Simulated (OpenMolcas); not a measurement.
# PH2 (SMILES [PH2]), step by step

We compute the energy (UHF/3-21G), then a single-point energy (CASSCF(3,3)/3-21G), then a single-point energy (CASPT2(3,3)/3-21G), then a single-point energy (SC-NEVPT2(3,3)/3-21G), then a single-point energy (MRCI(3,3)/3-21G) of PH2. 

Program for the calculation: OpenMolcas 26.06.

2 further runs of the same task are left out: 2 set aside as unsound or not needed.

## 1. The structure to begin with

The species is PH2 (3 atoms), meant as a doublet with charge 0. As SMILES, `[PH2]`. The P1–H3 distance was set to 2.784 Å, away from the relaxed value. At this shape a bond of the SMILES string is far longer than usual.

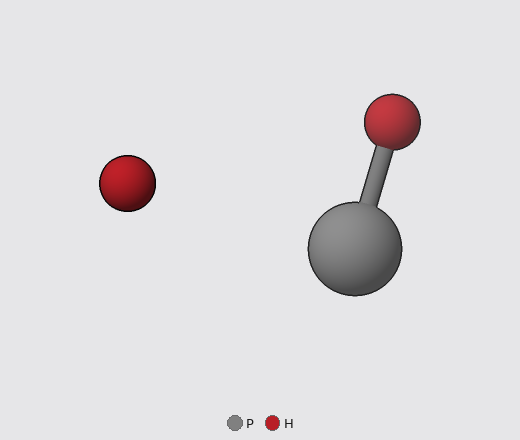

The structure, seen from a chosen angle (phosphorus grey, hydrogen red).

## 2. A single-point energy at UHF/3-21G (run 1)

step1.inp

```
* H2P Hartree-Fock
>>> EXPORT MOLCAS_PRINT=2
&GATEWAY
BasLib
$CurrDir
Coord
3
angstrom
P        1.654894       0.119110       0.930445
H        1.251934       1.449220       0.850185
H       -0.625980      -0.724620      -0.425100
Basis
3-21G
Group
NoSym
&SEWARD
&SCF
UHF
Spin
2
Scramble
0.25
PrOrbitals
1 1
```

The basis set 3-21G is read from a file made from the Basis Set Exchange's data (not shown).

Run with:

```console
export MOLCAS_MEM=1860
pymolcas step1.inp > step1.log
```

Log, cut to the lines that bear on the results:

```text
--- Start Module: gateway ---
[...]
--- Stop Module: gateway /rc=_RC_ALL_IS_WELL_ ---
--- Start Module: seward ---
[...]
      Basis functions           17
--- Stop Module: seward /rc=_RC_ALL_IS_WELL_ ---
--- Start Module: scf ---
[...]
       Convergence after  18 Iterations
[...]
::    Total SCF energy                               -340.0512932653
[...]
      Total spin, S                                     0.8905795643
[...]
      Total electronic charge=   17.000000
      Total            charge=   -0.000000
[...]
      Dipole Moment (debye):
      Origin of the operator (angstrom)=    1.5729    0.1340    0.8866
                   X= -2.9014E-01               Y=  8.7534E-01               Z= -6.6663E-02           Total=  9.2458E-01
      Quadrupole Moment (debye*angstrom):
[...]
--- Stop Module: scf /rc=_RC_ALL_IS_WELL_ ---
[...]
```

It took 1.5 s on 1 thread of Arm Neoverse V2, shared host; peak memory 0.37 GiB.

## 3. A single-point energy at CASSCF(3,3)/3-21G (run 2)

step2.input

```
&GATEWAY
BasLib = $CurrDir
Coord
3
angstrom
P        1.654894       0.119110       0.930445
H        1.251934       1.449220       0.850185
H       -0.625980      -0.724620      -0.425100
Basis = 3-21G
Group = NoSym
&SEWARD
&RASSCF
FileOrb = $CurrDir/step1.UnaOrb
Spin = 2
Nactel = 3 0 0
Inactive = 7
Ras2 = 3
OrbListing = Nothing
OrbAppear = Compact
```

The basis set 3-21G is read from a file made from the Basis Set Exchange's data (not shown).

Run with:

```console
export MOLCAS_MEM=1860
pymolcas step2.input > step2.log
```

Log, cut to the lines that bear on the results:

```text
--- Start Module: gateway ---
[...]
--- Stop Module: gateway /rc=_RC_ALL_IS_WELL_ ---
--- Start Module: seward ---
[...]
      Basis functions           17
--- Stop Module: seward /rc=_RC_ALL_IS_WELL_ ---
--- Start Module: rasscf ---
[...]
      Number of active orbitals                  3
[...]
      Spin quantum number                      0.5
[...]
      Active orbitals                            3
[...]
      Number of CSFs                             8
[...]
      Number of root(s) required                 1
[...]
      Convergence after  9 iterations
[...]
      printout of CI-coefficients larger than  0.05 for root  1
      energy=    -340.054881
      conf/sym  111     Coeff  Weight
             1  2u0  -0.81757 0.66841
             4  udu   0.29091 0.08463
             6  uud   0.16795 0.02821
             8  0u2  -0.46771 0.21875
      Natural orbitals and occupation numbers for root  1
      sym 1:   1.449662   1.000000   0.550338
      ************************************************************************************************************************
      *                                                    Final results                                                     *
[...]
::    RASSCF root number  1 Total energy:   -340.05488086
[...]
      Total electronic charge=   17.000000
      Total            charge=   -0.000000
[...]
      Dipole Moment (debye):
      Origin of the operator (angstrom)=    1.5729    0.1340    0.8866
                   X= -2.2429E-01               Y=  8.6106E-01               Z= -3.1680E-02           Total=  8.9036E-01
      Quadrupole Moment (debye*angstrom):
[...]
--- Stop Module: rasscf /rc=_RC_ALL_IS_WELL_ ---
[...]
```

It took 1.4 s on 1 thread of Arm Neoverse V2, shared host; peak memory 0.37 GiB.

## 4. The energy at CASPT2(3,3)/3-21G (run 3)

step3.input

```
&GATEWAY
BasLib = $CurrDir
Coord
3
angstrom
P        1.654894       0.119110       0.930445
H        1.251934       1.449220       0.850185
H       -0.625980      -0.724620      -0.425100
Basis = 3-21G
Group = NoSym
&SEWARD
&RASSCF
FileOrb = $CurrDir/step2.RasOrb
Spin = 2
Nactel = 3 0 0
Inactive = 7
Ras2 = 3
OrbListing = Nothing
OrbAppear = Compact
&CASPT2
Imaginary = 0.1
Frozen = 5
```

The basis set 3-21G is read from a file made from the Basis Set Exchange's data (not shown).

Run with:

```console
export MOLCAS_MEM=1860
pymolcas step3.input > step3.log
```

Log, cut to the lines that bear on the results:

```text
--- Start Module: gateway ---
[...]
--- Stop Module: gateway /rc=_RC_ALL_IS_WELL_ ---
[...]
      Basis functions           17
[...]
--- Start Module: rasscf ---
[...]
      Number of active orbitals                  3
[...]
      Spin quantum number                      0.5
[...]
      Active orbitals                            3
[...]
      Number of CSFs                             8
[...]
      Number of root(s) required                 1
[...]
      Convergence after  4 iterations
[...]
      printout of CI-coefficients larger than  0.05 for root  1
      energy=    -340.054881
      conf/sym  111     Coeff  Weight
             1  2u0  -0.81757 0.66841
             4  udu   0.29091 0.08463
             6  uud   0.16795 0.02821
             8  0u2  -0.46771 0.21875
      Natural orbitals and occupation numbers for root  1
      sym 1:   1.449662   1.000000   0.550338
      ************************************************************************************************************************
      *                                                    Final results                                                     *
[...]
::    RASSCF root number  1 Total energy:   -340.05488086
[...]
      Total electronic charge=   17.000000
      Total            charge=   -0.000000
[...]
      Dipole Moment (debye):
      Origin of the operator (angstrom)=    1.5729    0.1340    0.8866
                   X= -2.2428E-01               Y=  8.6105E-01               Z= -3.1675E-02           Total=  8.9035E-01
      Quadrupole Moment (debye*angstrom):
[...]
--- Stop Module: rasscf /rc=_RC_ALL_IS_WELL_ ---
--- Start Module: caspt2 ---
[...]
 ###    WARNING: User changed nr of frozen orbitals.                         ###
 ###############################################################################
[...]
      E2 (Variational):          -0.0341992369
      Total energy:            -340.0890800921
[...]
      Reference weight:           0.98274
[...]
::    CASPT2 Root  1     Total energy:   -340.08908009
[...]
--- Stop Module: caspt2 /rc=_RC_ALL_IS_WELL_ ---
[...]
```

Wall time 1.4 s (1 thread of Arm Neoverse V2, shared host); peak memory 0.37 GiB.

## 5. A single-point energy at SC-NEVPT2(3,3)/3-21G (run 4)

step4.input

```
* H2P NEVPT2
>>> EXPORT MOLCAS_PRINT=2
&GATEWAY
BasLib=$CurrDir
Coord
3
angstrom
P        1.654894       0.119110       0.930445
H        1.251934       1.449220       0.850185
H       -0.625980      -0.724620      -0.425100
Basis=3-21G
Group=NoSym
&SEWARD
&RASSCF
FileOrb=$CurrDir/step2.RasOrb
Spin=2
Nactel=3 0 0
Inactive=7
Ras2=3
OrbListing=Nothing
OrbAppear=Compact
&CASPT2
SC-NEVPT2
Frozen=5
```

The basis set 3-21G is read from a file made from the Basis Set Exchange's data (not shown).

Run with:

```console
export MOLCAS_MEM=1860
pymolcas step4.input > step4.log
```

Log, cut to the lines that bear on the results:

```text
--- Start Module: gateway ---
[...]
--- Stop Module: gateway /rc=_RC_ALL_IS_WELL_ ---
[...]
      Basis functions           17
[...]
--- Start Module: rasscf ---
[...]
      Number of active orbitals                  3
[...]
      Spin quantum number                      0.5
[...]
      Active orbitals                            3
[...]
      Number of CSFs                             8
[...]
      Number of root(s) required                 1
[...]
      Convergence after  4 iterations
[...]
      printout of CI-coefficients larger than  0.05 for root  1
      energy=    -340.054881
      conf/sym  111     Coeff  Weight
             1  2u0  -0.81757 0.66841
             4  udu   0.29091 0.08463
             6  uud   0.16795 0.02821
             8  0u2  -0.46771 0.21875
      Natural orbitals and occupation numbers for root  1
      sym 1:   1.449662   1.000000   0.550338
      ************************************************************************************************************************
      *                                                    Final results                                                     *
[...]
::    RASSCF root number  1 Total energy:   -340.05488086
[...]
      Total electronic charge=   17.000000
      Total            charge=   -0.000000
[...]
      Dipole Moment (debye):
      Origin of the operator (angstrom)=    1.5729    0.1340    0.8866
                   X= -2.2428E-01               Y=  8.6105E-01               Z= -3.1675E-02           Total=  8.9035E-01
      Quadrupole Moment (debye*angstrom):
[...]
--- Stop Module: rasscf /rc=_RC_ALL_IS_WELL_ ---
--- Start Module: caspt2 ---
[...]
 ###    WARNING: User changed nr of frozen orbitals.                         ###
 ###############################################################################
[...]
      E2 (Variational):          -0.0339590647
[...]
      E2 (Variational):          -0.0339371702
      Total energy:            -340.0888180254
[...]
      Reference weight:           0.98270
[...]
::    SC-NEVPT2 Root  1     Total energy:   -340.08881803
[...]
--- Stop Module: caspt2 /rc=_RC_ALL_IS_WELL_ ---
[...]
```

Wall time 1.5 s (1 thread of Arm Neoverse V2, shared host); peak memory 0.37 GiB.

## 6. A single-point energy at MRCI(3,3)/3-21G (run 5)

step5.inp

```
&GATEWAY
  BasLib
  $CurrDir
  Coord
  3
  angstrom
  P        1.654894       0.119110       0.930445
  H        1.251934       1.449220       0.850185
  H       -0.625980      -0.724620      -0.425100
  Basis
  3-21G
  Group
  NoSym

&SEWARD

&RASSCF
  FileOrb
  $CurrDir/step2.RasOrb
  Spin
  2
  Nactel
  3 0 0
  Inactive
  7
  Ras2
  3
  OrbListing
  Nothing
  OrbAppear
  Compact

&MOTRA
  LumOrb
  Frozen
  5

&GUGA
  Electrons
  7
  Spin
  2
  Inactive
  2
  Active
  3
  CIAll
  1

&MRCI
  SDCI
```

The basis set 3-21G is read from a file made from the Basis Set Exchange's data (not shown).

Run with:

```console
export MOLCAS_MEM=1860
pymolcas step5.inp > step5.log
```

Log, cut to the lines that bear on the results:

```text
--- Start Module: gateway ---
[...]
--- Stop Module: gateway /rc=_RC_ALL_IS_WELL_ ---
[...]
      Basis functions           17
[...]
      Number of active orbitals                  3
[...]
      Spin quantum number                      0.5
[...]
      Active orbitals                            3
[...]
      Number of CSFs                             8
[...]
      Number of root(s) required                 1
[...]
      Convergence after  4 iterations
[...]
      printout of CI-coefficients larger than  0.05 for root  1
      energy=    -340.054881
      conf/sym  111     Coeff  Weight
             1  2u0  -0.81757 0.66841
             4  udu   0.29091 0.08463
             6  uud   0.16795 0.02821
             8  0u2  -0.46771 0.21875
      Natural orbitals and occupation numbers for root  1
      sym 1:   1.449662   1.000000   0.550338
      ************************************************************************************************************************
      *                                                    Final results                                                     *
[...]
::    RASSCF root number  1 Total energy:   -340.05488086
[...]
      Dipole Moment (debye):
      Origin of the operator (angstrom)=    1.5729    0.1340    0.8866
                   X= -2.2428E-01               Y=  8.6105E-01               Z= -3.1675E-02           Total=  8.9035E-01
      Quadrupole Moment (debye*angstrom):
[...]
      *** WARNING: Default frozen orbitals is overwritten by user input.
      *** Default values:   5
[...]
--- Start Module: guga ---
[...]
--- Stop Module: guga /rc=_RC_ALL_IS_WELL_ ---
--- Start Module: mrci ---
[...]
       (But an ACPF correction will be computed)
       USE THE DEFAULT ACPF G-VALUE GFAC=  0.28571428571428570
[...]
                      CI ENERGY:  -340.09984291
[...]
                ACPF CORRECTION:    -0.00103677
[...]
      Total electronic charge=   17.000000
      Total            charge=    0.000000
[...]
     ACPF CORRECTION:     -0.00103677
[...]
  CI State   1     Total energy:   -340.09984291     QDav:     -0.00146499     QACPF:     -0.00103677
[...]
--- Stop Module: mrci /rc=_RC_ALL_IS_WELL_ ---
[...]
```

It took 1.6 s on 1 thread of Arm Neoverse V2, shared host; peak memory 0.37 GiB.

## 7. Outcome

```
                                                   quantity          value
                             run 1, UHF/3-21G: total energy  -340.05129 Eh
                            run 1, UHF/3-21G: dipole moment         0.92 D
       run 1, UHF/3-21G: HOMO energy (highest over α and β)      -10.51 eV
        run 1, UHF/3-21G: LUMO energy (lowest over α and β)        1.33 eV
                                     run 1, UHF/3-21G: ⟨S²⟩          1.684
                     run 2, CASSCF(3,3)/3-21G: total energy  -340.05488 Eh
   run 2, CASSCF(3,3)/3-21G: dipole moment (CASSCF density)         0.89 D
                     run 3, CASPT2(3,3)/3-21G: total energy  -340.08908 Eh
   run 3, CASPT2(3,3)/3-21G: dipole moment (CASSCF density)         0.89 D
                  run 4, SC-NEVPT2(3,3)/3-21G: total energy  -340.08882 Eh
run 4, SC-NEVPT2(3,3)/3-21G: dipole moment (CASSCF density)         0.89 D
                       run 5, MRCI(3,3)/3-21G: total energy  -340.09984 Eh
     run 5, MRCI(3,3)/3-21G: dipole moment (CASSCF density)         0.89 D
```

⟨S²⟩ (run 1, UHF/3-21G) is 1.68 where a pure doublet has 0.75: the reference is spin-contaminated. Mulliken charges (run 1, UHF/3-21G) run from -0.11 on H2 to +0.11 on P1; they depend strongly on the basis. Mulliken charges (run 2, CASSCF(3,3)/3-21G) run from -0.11 on H2 to +0.11 on P1; they depend strongly on the basis.
